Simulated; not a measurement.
# InF: single-point calculation

System: InF.
Method: MP2/def2-SVP, RHF, core potentials def2-SVP.

The geometry was optimised with wB97X-V/def2-SVP.

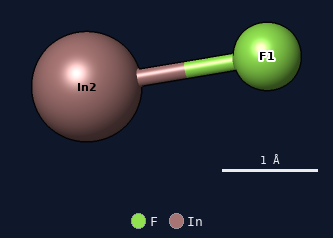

The input geometry (ball-and-stick view, seen at an oblique angle; atoms are numbered from 1 in the order of the input). Sticks mark near contacts. Bond lengths as drawn: F–In 1.99 Å.

**The input**
```yaml
crystal:
  periodic: [false, false, false]
  atoms:
    - {symbol: F, position_ang: [-0.129180, -2.448870, 1.833325]}
    - {symbol: In, position_ang: [-0.765520, -2.247030, -0.040925]}
basis:
  gaussian:
    orbitals: def2-SVP
correlation:
  method: mp2
  frozen_orbitals: {F: 1, In: 4}
```

Command:
```bash
dft run molecule.yaml --threads 1 --pin off --max-ram 3480MiB --events-out events.jsonl --progress --plain --runs-dir runs
```

**Output**
```
Functional definition: HF
  name "HF"
  exchange = exact_x
  correlation = 0
469 factors; integrals over basis functions are off by at most 2.8e-4 eV
mean field evaluation 1: about -7851.4447 eV, gradient 3.4e1 eV
mean field evaluation 2: about -7851.4548 eV, gradient 3.4e1 eV
mean field evaluation 4: about -7853.7288 eV, gradient 1.4e0 eV
mean field evaluation 8: about -7853.7398 eV, gradient 2.1e-4 eV
mean field -7853.73977276 eV, -288.6196131928 hartree, gradient 2.7e-6 eV, S^2 0.000000; 0 other end points of the search recorded, 0 dependent functions left out
5 core orbitals not correlated: weight in the atoms' cores, before any rotation towards them, 1.000 or more for the frozen orbitals, at most 0.000 for the correlated occupied ones
reference -7853.73977276 eV, -288.6196131928 hartree; 10, 10 occupied and 25, 25 virtual orbitals, 469 factors
second order -6.93174897 eV of doubles, -0.00000000 eV of singles
Total energy: -7860.67152173 eV, -288.8743502690 hartree
```

**Summary**

- outcome: converged
- total energy: −288.874350 hartree
- SCF energy: −288.619613 hartree
- MP2 energy: −288.874350 hartree
- correlation energy: −0.254737 hartree
- basis functions: 40
- SCF solution under orbital rotations: stable
- hardware: 1 thread of Arm Neoverse V2, 24 GiB of memory available, shared host
- peak memory: 0.083 GiB

Run time: the run behind this (2 atoms in its input) took 0.3 s (wall time) on one thread of Arm Neoverse V2. The machine was shared with other jobs. The program was a development build.
